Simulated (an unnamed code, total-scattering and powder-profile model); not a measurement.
**A powder scan of Li5Zn2**

Simulated profile: kinematic lines, pseudo-Voigt shape with a Gaussian part from the instrument and a Lorentzian part 0.9λ/(D cos θ) + 4ε tan θ from the sample; no absorption or asymmetry.

Set-up: Cu Kα1+Kα2 X-rays, λ = 1.5406 Å (Kα1); 5° to 65° in steps of 0.013°; instrument width H² = U tan²θ + V tan θ + W with U = 0.00931, V = -0.0018, W = 0.0104 deg²; strongest peak 30000 counts, Poisson noise, background 0.5 % of it at low angle. The phase is pure Li5Zn2. The structure is made up (other elements in a known structure type) and was relaxed with DFT (r2SCAN) in that symmetry; it need not be stable. Peaks picked from the smoothed scan:

| 2θ (°) | height | FWHM (°) |
| --- | --- | --- |
| 13.921 | 13.5 | 0.248 |
| 23.265 | 100.0 | 0.266 |
| 24.644 | 46.5 | 0.251 |
| 28.056 | 15.1 | 0.267 |
| 32.812 | 11.0 | 0.286 |
| 40.021 | 42.4 | 0.636 |
| 40.332 | 41.3 | 0.134 |
| 42.605 | 7.9 | 0.320 |
| 44.496 | 16.6 | 0.306 |
| 46.789 | 11.7 | 0.319 |
| 47.546 | 6.3 | 0.260 |
| 49.556 | 13.7 | 0.327 |
| 52.660 | 2.2 | 0.298 |
| 53.410 | 2.3 | 0.338 |
| 58.107 | 9.3 | 0.366 |
| 59.869 | 6.7 | 0.366 |
| 61.352 | 4.7 | 0.362 |
| 63.193 | 7.0 | 0.393 |
| 63.814 | 3.9 | 0.248 |

Picked widths are read at half the prominence, so those of peaks with close neighbours or at the end of the range are artefacts. Each line has a Kα2 partner, which isn't picked apart here.

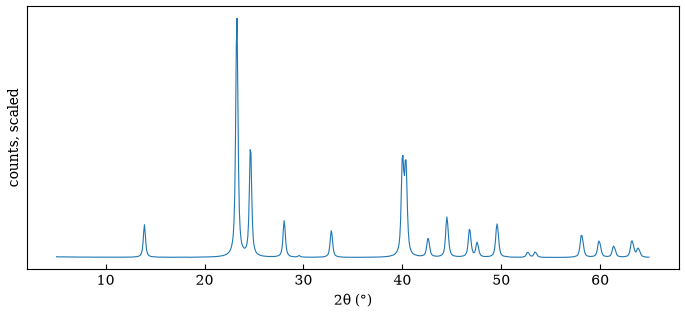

Q: What cell do the peaks give, and how far can it be trusted?

On hexagonal axes (1/d² = 4(h² + hk + k²)/(3a²) + l²/c²) the peaks free of neighbours at other d are 13.921° = 003, 23.265° = 101, 24.644° = 012, 28.056° = 006, 32.812° = 015, 44.496° = 018, 46.789° = 021, 47.546° = 202, 49.556° = 116, 52.660° = 205, 53.410° = 1 0 10, 58.107° = 027, 59.869° = 119, 61.352° = 208. Least squares on the picked positions gives a = 4.5042 Å, c = 19.0783 Å, r.m.s. 0.0070° in 2θ. The other picked peaks are weak, overlap or lie at the end of the range, and are left out of the fit. Where Kα1 and Kα2 aren't resolved the maximum lies above the Kα1 position, which biases the cell low.

The simulation used a = 4.5063 Å, c = 19.0856 Å in R-3m, with crystallites of 40 nm; 22 lines above 0.2 % of the strongest lie in the range and 19 maxima were picked. The fitted edges miss the true ones by up to 0.0073 Å.

All indices obey -h+k+l=3n, so the lattice is rhombohedrally centred (R). The space group sets no further condition on zones or rows. Absences alone leave R3, R-3, R32, R3m and R-3m; intensities must choose among them.

Run time: 8.6 s on 4 threads of AMD EPYC 9B45 (Zen 5), shared host (unnamed code, cell relaxation, r2SCAN, Li5Zn2, 7 atoms, k-mesh 7×7×7, cutoff 500 eV).

[A formula made up here can match a known compound.]
